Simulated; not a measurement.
# Geometry relaxation, with input and output: C2H7AlO (part 1 of 3)

C2H7AlO, SMILES [CH3][Al]([CH3])[OH], computed with MP2/6-31G*, RHF.

The geometry comes from this level: PBE0-D4/def2-TZVP.

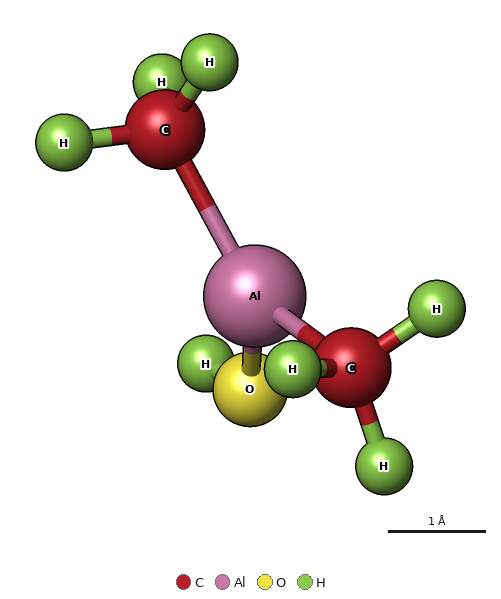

*The input geometry (ball-and-stick view, seen at a tilt). Sticks mark near contacts.*

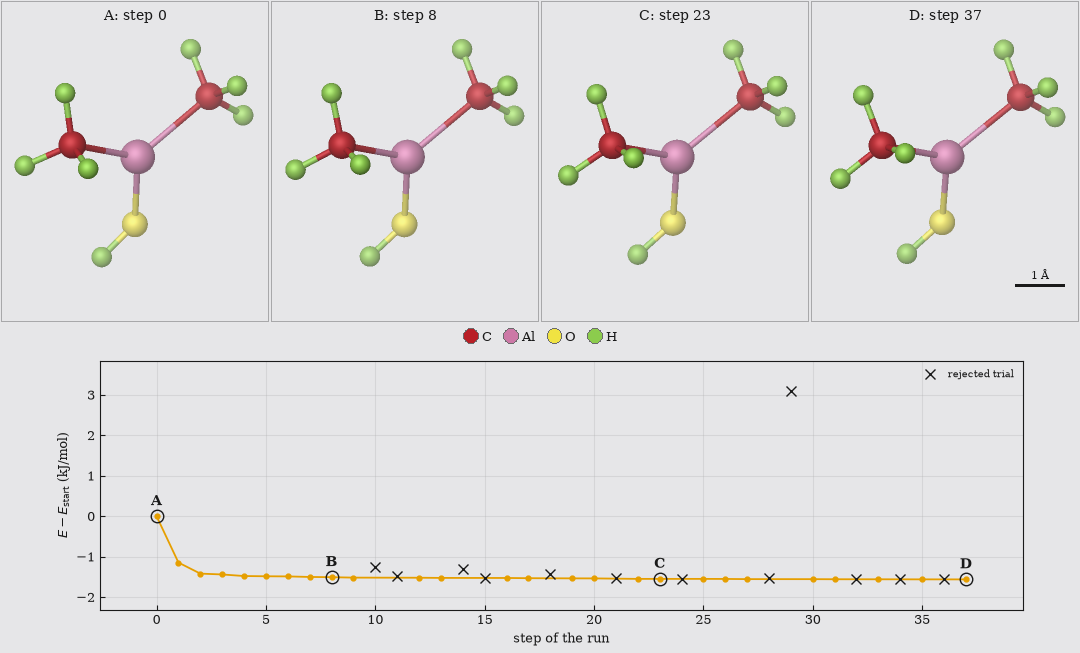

*Frames of the relaxation (ball-and-stick view, seen at a tilt) above the curves, on which the letters mark them (the first geometry is step 0 here and step 1 in the log).*

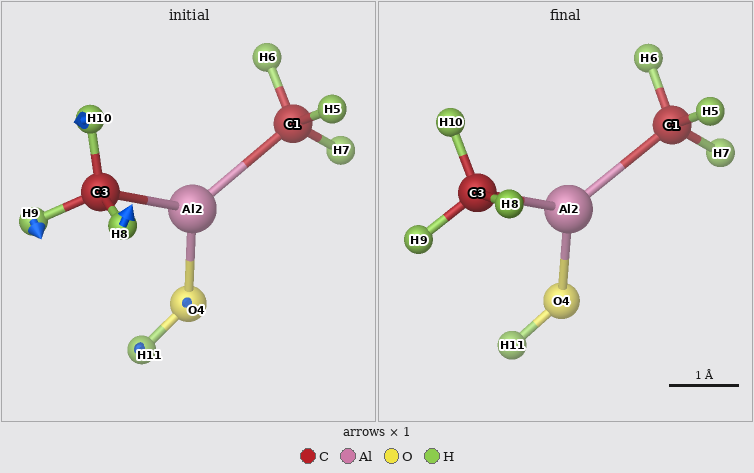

*Before (left) and after (right) the relaxation, at one scale (ball-and-stick view, seen at a tilt). The blue arrows give the displacements, at true length.*

The largest moves after the best rigid fit, 0.36 Å, are those of H8 and H9. Largest moves by element: H 0.36 Å, O 0.13 Å, C 0.05 Å, Al 0.02 Å. Among the contacts that change: Al2–O4 1.705 → 1.729 Å, C1–Al2 1.945 → 1.959 Å, Al2–C3 1.954 → 1.968 Å, O4–H11 0.955 → 0.967 Å. After 37 geometry steps the energy has fallen by 1.56 kJ/mol. Largest force component: 0.56 eV/Å at the start, 0.0019 eV/Å at the end. The line search rejected the trial steps at points 10, 11, 14, 15, 18, 21, 24, 28 and more (counted from 0) and went back. (Atoms are counted from 1 in the order of the input.)

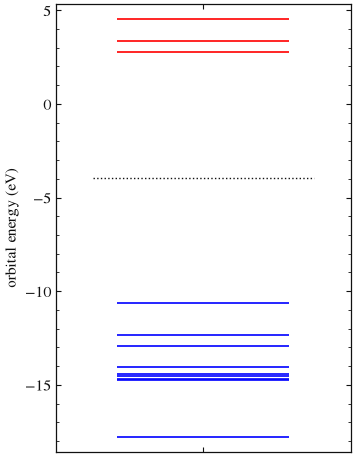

*Orbital energies near the frontier (SCF reference); the dotted line parts filled from empty levels, and levels within 0.02 eV of each other stand side by side.*

Highest filled −10.65 eV, lowest empty 2.78 eV, 13.43 eV apart.

The input and output of the run follow.

### Input file
```yaml
crystal:
  periodic: [false, false, false]
  atoms:
    - {symbol: C, position_ang: [-0.015900, 1.513700, -1.055700]}
    - {symbol: Al, position_ang: [-0.229400, -0.242300, -0.246600]}
    - {symbol: C, position_ang: [0.537500, -0.754200, 1.475800]}
    - {symbol: O, position_ang: [-1.135900, -1.369900, -1.148400]}
    - {symbol: H, position_ang: [1.037800, 1.807200, -1.105000]}
    - {symbol: H, position_ang: [-0.523000, 2.283700, -0.464200]}
    - {symbol: H, position_ang: [-0.425500, 1.548200, -2.067700]}
    - {symbol: H, position_ang: [1.530400, -1.197100, 1.337200]}
    - {symbol: H, position_ang: [-0.068800, -1.495100, 2.004500]}
    - {symbol: H, position_ang: [0.667000, 0.108000, 2.136200]}
    - {symbol: H, position_ang: [-1.308600, -2.259500, -0.845500]}
basis:
  gaussian:
    orbitals: "6-31G*"
correlation:
  method: mp2
relax:
  f_tol: 0.002
output:
  orbitals: {seedname: orbitals}
```

Run as:
```bash
dft run input.yaml --threads 1 --pin off --max-ram 3480MiB --events-out events.jsonl --progress --plain --runs-dir runs
```

### Log
```
The last accepted step is kept in runs//last_step.txt (removed where the run ends without a failure and the disk answers)
Functional definition: HF
  name "HF"
  exchange = exact_x
  correlation = 0
these checks for a lower state are left out or cut short: cluster_reference
871 factors; integrals over basis functions are off by at most 4.2e-4 eV
mean field evaluation 1: about -10789.0196 eV, gradient 4.4e1 eV
mean field evaluation 2: about -10789.0546 eV, gradient 4.4e1 eV
mean field evaluation 4: about -10792.9780 eV, gradient 3.4e0 eV
mean field evaluation 8: about -10793.0199 eV, gradient 1.3e-4 eV
mean field -10793.01990098 eV, -396.6361655894 hartree, gradient 3.1e-6 eV, S^2 0.000000; 0 other end points of the search recorded, 0 dependent functions left out
8 core orbitals not correlated: weight in the atoms' cores, before any rotation towards them, 1.000 or more for the frozen orbitals, at most 0.000 for the correlated occupied ones
reference -10793.01990098 eV, -396.6361655894 hartree; 12, 12 occupied and 58, 58 virtual orbitals, 871 factors
second order -13.58852535 eV of doubles, -0.00000000 eV of singles
the calculation of the forces begins
relax step   1: F+E_penalty+E_count = -10806.60842633 eV  Δ(F+E_penalty+E_count) = +0.000e0 eV  max|allowed force component| = 5.596e-1 eV/Å  Δτ_max = 0.0000 Å  (43 SCF iters, accepted)
these checks for a lower state are left out or cut short: starts, cluster_reference, orbital_swaps, neighbouring_geometries, increment
871 factors; integrals over basis functions are off by at most 4.2e-4 eV
mean field evaluation 16: about -10793.0163 eV, gradient 2.8e-1 eV
mean field -10793.01648290 eV, -396.6360399773 hartree, gradient 5.2e-6 eV, S^2 0.000000; 0 other end points of the search recorded, 0 dependent functions left out
[... from here on the field's lines of each further geometry are left out, up to the last ...]
relax step   2: F+E_penalty+E_count = -10806.62030248 eV  Δ(F+E_penalty+E_count) = -1.188e-2 eV  max|allowed force component| = 2.539e-1 eV/Å  Δτ_max = 0.0236 Å  (42 SCF iters, accepted)
relax step   3: F+E_penalty+E_count = -10806.62313701 eV  Δ(F+E_penalty+E_count) = -2.835e-3 eV  max|allowed force component| = 5.635e-2 eV/Å  Δτ_max = 0.0146 Å  (33 SCF iters, accepted)
relax step   4: F+E_penalty+E_count = -10806.62335312 eV  Δ(F+E_penalty+E_count) = -2.161e-4 eV  max|allowed force component| = 3.100e-2 eV/Å  Δτ_max = 0.0049 Å  (32 SCF iters, accepted)
relax step   5: F+E_penalty+E_count = -10806.62375586 eV  Δ(F+E_penalty+E_count) = -4.027e-4 eV  max|allowed force component| = 5.648e-3 eV/Å  Δτ_max = 0.0198 Å  (42 SCF iters, accepted)
relax step   6: F+E_penalty+E_count = -10806.62381774 eV  Δ(F+E_penalty+E_count) = -6.189e-5 eV  max|allowed force component| = 2.250e-3 eV/Å  Δτ_max = 0.0119 Å  (30 SCF iters, accepted)
relax step   7: F+E_penalty+E_count = -10806.62385225 eV  Δ(F+E_penalty+E_count) = -3.450e-5 eV  max|allowed force component| = 4.924e-2 eV/Å  Δτ_max = 0.0612 Å  (40 SCF iters, accepted)
relax step   8: F+E_penalty+E_count = -10806.62399293 eV  Δ(F+E_penalty+E_count) = -1.407e-4 eV  max|allowed force component| = 1.875e-2 eV/Å  Δτ_max = 0.0093 Å  (32 SCF iters, accepted)
relax step   9: F+E_penalty+E_count = -10806.62405230 eV  Δ(F+E_penalty+E_count) = -5.936e-5 eV  max|allowed force component| = 6.502e-3 eV/Å  Δτ_max = 0.0117 Å  (32 SCF iters, accepted)
relax step  10: F+E_penalty+E_count = -10806.62416337 eV  Δ(F+E_penalty+E_count) = -1.111e-4 eV  max|allowed force component| = 1.390e-2 eV/Å  Δτ_max = 0.0348 Å  (40 SCF iters, accepted)
relax step  11: F+E_penalty+E_count = -10806.62133996 eV  Δ(F+E_penalty+E_count) = +2.823e-3 eV  max|allowed force component| = 2.719e-1 eV/Å  Δτ_max = 0.1187 Å  (40 SCF iters, rejected (line search))
relax step  12: F+E_penalty+E_count = -10806.62370886 eV  Δ(F+E_penalty+E_count) = +4.545e-4 eV  max|allowed force component| = 9.148e-2 eV/Å  Δτ_max = 0.0101 Å  (32 SCF iters, rejected (line search))
relax step  13: F+E_penalty+E_count = -10806.62419194 eV  Δ(F+E_penalty+E_count) = -2.857e-5 eV  max|allowed force component| = 2.625e-3 eV/Å  Δτ_max = 0.0049 Å  (31 SCF iters, accepted)
relax step  14: F+E_penalty+E_count = -10806.62423567 eV  Δ(F+E_penalty+E_count) = -4.373e-5 eV  max|allowed force component| = 6.810e-3 eV/Å  Δτ_max = 0.0150 Å  (32 SCF iters, accepted)
relax step  15: F+E_penalty+E_count = -10806.62191509 eV  Δ(F+E_penalty+E_count) = +2.321e-3 eV  max|allowed force component| = 2.429e-1 eV/Å  Δτ_max = 0.1276 Å  (40 SCF iters, rejected (line search))
relax step  16: F+E_penalty+E_count = -10806.62422547 eV  Δ(F+E_penalty+E_count) = +1.021e-5 eV  max|allowed force component| = 1.555e-2 eV/Å  Δτ_max = 0.0094 Å  (32 SCF iters, rejected (line search))
relax step  17: F+E_penalty+E_count = -10806.62425317 eV  Δ(F+E_penalty+E_count) = -1.750e-5 eV  max|allowed force component| = 1.973e-3 eV/Å  Δτ_max = 0.0046 Å  (31 SCF iters, accepted)
relax step  18: F+E_penalty+E_count = -10806.62430944 eV  Δ(F+E_penalty+E_count) = -5.627e-5 eV  max|allowed force component| = 1.422e-2 eV/Å  Δτ_max = 0.0252 Å  (41 SCF iters, accepted)
relax step  19: F+E_penalty+E_count = -10806.62330278 eV  Δ(F+E_penalty+E_count) = +1.007e-3 eV  max|allowed force component| = 1.584e-1 eV/Å  Δτ_max = 0.0926 Å  (40 SCF iters, rejected (line search))
relax step  20: F+E_penalty+E_count = -10806.62435365 eV  Δ(F+E_penalty+E_count) = -4.420e-5 eV  max|allowed force component| = 8.813e-3 eV/Å  Δτ_max = 0.0135 Å  (31 SCF iters, accepted)
relax step  21: F+E_penalty+E_count = -10806.62436239 eV  Δ(F+E_penalty+E_count) = -8.742e-6 eV  max|allowed force component| = 4.666e-2 eV/Å  Δτ_max = 0.0551 Å  (40 SCF iters, accepted)
relax step  22: F+E_penalty+E_count = -10806.62424878 eV  Δ(F+E_penalty+E_count) = +1.136e-4 eV  max|allowed force component| = 3.919e-2 eV/Å  Δτ_max = 0.0091 Å  (32 SCF iters, rejected (line search))
relax step  23: F+E_penalty+E_count = -10806.62448735 eV  Δ(F+E_penalty+E_count) = -1.250e-4 eV  max|allowed force component| = 6.244e-3 eV/Å  Δτ_max = 0.0045 Å  (32 SCF iters, accepted)
relax step  24: F+E_penalty+E_count = -10806.62448737 eV  Δ(F+E_penalty+E_count) = -2.613e-8 eV  max|allowed force component| = 6.091e-3 eV/Å  Δτ_max = 0.0002 Å  (24 SCF iters, accepted)
relax step  25: F+E_penalty+E_count = -10806.62448729 eV  Δ(F+E_penalty+E_count) = +8.414e-8 eV  max|allowed force component| = 6.048e-3 eV/Å  Δτ_max = 0.0001 Å  (24 SCF iters, rejected (line search))
relax step  26: F+E_penalty+E_count = -10806.62448818 eV  Δ(F+E_penalty+E_count) = -8.063e-7 eV  max|allowed force component| = 4.346e-3 eV/Å  Δτ_max = 0.0000 Å  (24 SCF iters, accepted)
relax step  27: F+E_penalty+E_count = -10806.62449966 eV  Δ(F+E_penalty+E_count) = -1.148e-5 eV  max|allowed force component| = 7.140e-4 eV/Å  Δτ_max = 0.0055 Å  (31 SCF iters, accepted)
relax step  28: F+E_penalty+E_count = -10806.62454776 eV  Δ(F+E_penalty+E_count) = -4.810e-5 eV  max|allowed force component| = 7.526e-3 eV/Å  Δτ_max = 0.0323 Å  (40 SCF iters, accepted)
relax step  29: F+E_penalty+E_count = -10806.62425307 eV  Δ(F+E_penalty+E_count) = +2.947e-4 eV  max|allowed force component| = 9.408e-2 eV/Å  Δτ_max = 0.0694 Å  (40 SCF iters, rejected (line search))
relax step  30: F+E_penalty+E_count = -10806.57626611 eV  Δ(F+E_penalty+E_count) = +4.828e-2 eV  max|allowed force component| = 1.153e0 eV/Å  Δτ_max = 0.0322 Å  (41 SCF iters, rejected (line search))
relax step  31: F+E_penalty+E_count = -10806.62455648 eV  Δ(F+E_penalty+E_count) = -8.719e-6 eV  max|allowed force component| = 4.345e-4 eV/Å  Δτ_max = 0.0042 Å  (31 SCF iters, accepted)
relax step  32: F+E_penalty+E_count = -10806.62457849 eV  Δ(F+E_penalty+E_count) = -2.201e-5 eV  max|allowed force component| = 2.511e-3 eV/Å  Δτ_max = 0.0187 Å  (30 SCF iters, accepted)
relax step  33: F+E_penalty+E_count = -10806.62447291 eV  Δ(F+E_penalty+E_count) = +1.056e-4 eV  max|allowed force component| = 5.617e-2 eV/Å  Δτ_max = 0.0525 Å  (40 SCF iters, rejected (line search))
relax step  34: F+E_penalty+E_count = -10806.62459004 eV  Δ(F+E_penalty+E_count) = -1.155e-5 eV  max|allowed force component| = 7.804e-3 eV/Å  Δτ_max = 0.0199 Å  (31 SCF iters, accepted)
relax step  35: F+E_penalty+E_count = -10806.62456006 eV  Δ(F+E_penalty+E_count) = +2.998e-5 eV  max|allowed force component| = 2.406e-2 eV/Å  Δτ_max = 0.0261 Å  (41 SCF iters, rejected (line search))
relax step  36: F+E_penalty+E_count = -10806.62460805 eV  Δ(F+E_penalty+E_count) = -1.801e-5 eV  max|allowed force component| = 3.053e-3 eV/Å  Δτ_max = 0.0127 Å  (31 SCF iters, accepted)
relax step  37: F+E_penalty+E_count = -10806.62460793 eV  Δ(F+E_penalty+E_count) = +1.156e-7 eV  max|allowed force component| = 5.056e-3 eV/Å  Δτ_max = 0.0133 Å  (32 SCF iters, rejected (line search))
8 core orbitals not correlated: weight in the atoms' cores, before any rotation towards them, 1.000 or more for the frozen orbitals, at most 0.000 for the correlated occupied ones
reference -10793.00685645 eV, -396.6356862117 hartree; 12, 12 occupied and 58, 58 virtual orbitals, 871 factors
second order -13.61775906 eV of doubles, -0.00000000 eV of singles
the calculation of the forces begins
relax step  38: F+E_penalty+E_count = -10806.62461551 eV  Δ(F+E_penalty+E_count) = -7.463e-6 eV  max|allowed force component| = 1.888e-3 eV/Å  Δτ_max = 0.0066 Å  (30 SCF iters, accepted)
these checks for a lower state are left out or cut short: cluster_reference
871 factors; integrals over basis functions are off by at most 4.3e-4 eV
mean field evaluation 320: about -10789.0059 eV, gradient 4.3e1 eV
mean field -10793.00685645 eV, -396.6356862117 hartree, gradient 2.2e-6 eV, S^2 0.000000; 1 other end points of the search recorded, 0 dependent functions left out
8 core orbitals not correlated: weight in the atoms' cores, before any rotation towards them, 1.000 or more for the frozen orbitals, at most 0.000 for the correlated occupied ones
reference -10793.00685645 eV, -396.6356862117 hartree; 12, 12 occupied and 58, 58 virtual orbitals, 871 factors
second order -13.61775906 eV of doubles, -0.00000000 eV of singles
the calculation of the forces begins
Total energy: -10806.62461551 eV, -397.1361296268 hartree
Atom 0 at     0.029980     1.503059    -1.076811 Å, force     0.000009     0.000229     0.000165 eV/Å
Atom 1 at    -0.247248    -0.247667    -0.242571 Å, force    -0.000162    -0.000520    -0.000401 eV/Å
Atom 2 at     0.553740    -0.768245     1.477461 Å, force     0.000951    -0.000263     0.001068 eV/Å
Atom 3 at    -1.258894    -1.338689    -1.124241 Å, force    -0.000109     0.000245     0.000313 eV/Å
Atom 4 at     1.089829     1.776004    -1.114906 Å, force    -0.000072    -0.000037    -0.000177 eV/Å
Atom 5 at    -0.476614     2.295348    -0.514341 Å, force     0.000289     0.000015    -0.000014 eV/Å
Atom 6 at    -0.360245     1.524635    -2.097917 Å, force    -0.000065    -0.000188     0.000077 eV/Å
Atom 7 at     1.641428    -0.865382     1.381554 Å, force    -0.001888     0.000287     0.000252 eV/Å
Atom 8 at     0.177397    -1.716349     1.873060 Å, force     0.000658     0.001324    -0.000519 eV/Å
Atom 9 at     0.376891    -0.000273     2.238584 Å, force     0.000042    -0.001285    -0.000792 eV/Å
Atom 10 at    -1.460666    -2.219742    -0.779273 Å, force     0.000347     0.000194     0.000027 eV/Å
Dipole moment:     0.098209    -0.133670     0.273267 e Å
Checks for a lower state left out: cluster_reference
```

### Trajectory as extended XYZ (Å, eV, eV/Å), 38 frames, from step=1 to step=38
```
11
Properties=species:S:1:pos:R:3:forces:R:3 step=1 energy=-10806.60843
C    -0.0159    1.5137   -1.0557    0.0350   0.1606  -0.0222
Al   -0.2294   -0.2423   -0.2466    0.2195   0.2684   0.2279
C     0.5375   -0.7542    1.4758    0.0867  -0.0393   0.1160
O    -1.1359   -1.3699   -1.1484   -0.2358   0.1344  -0.5450
H     1.0378    1.8072   -1.1050    0.0135   0.0172  -0.0256
H    -0.5230    2.2837   -0.4642   -0.0134   0.0230  -0.0096
H    -0.4255    1.5482   -2.0677   -0.0031   0.0095  -0.0255
H     1.5304   -1.1971    1.3372    0.0203  -0.0115   0.0144
H    -0.0688   -1.4951    2.0045   -0.0017  -0.0123   0.0473
H     0.6670    0.1080    2.1362   -0.0049   0.0096   0.0353
H    -1.3086   -2.2595   -0.8455   -0.1159  -0.5596   0.1869
```

Time and hardware: a run of the calculation behind this (11 atoms in its input) took 1.9 min of wall time on one thread of Arm Neoverse V1. The host was shared, and the program was a development build.
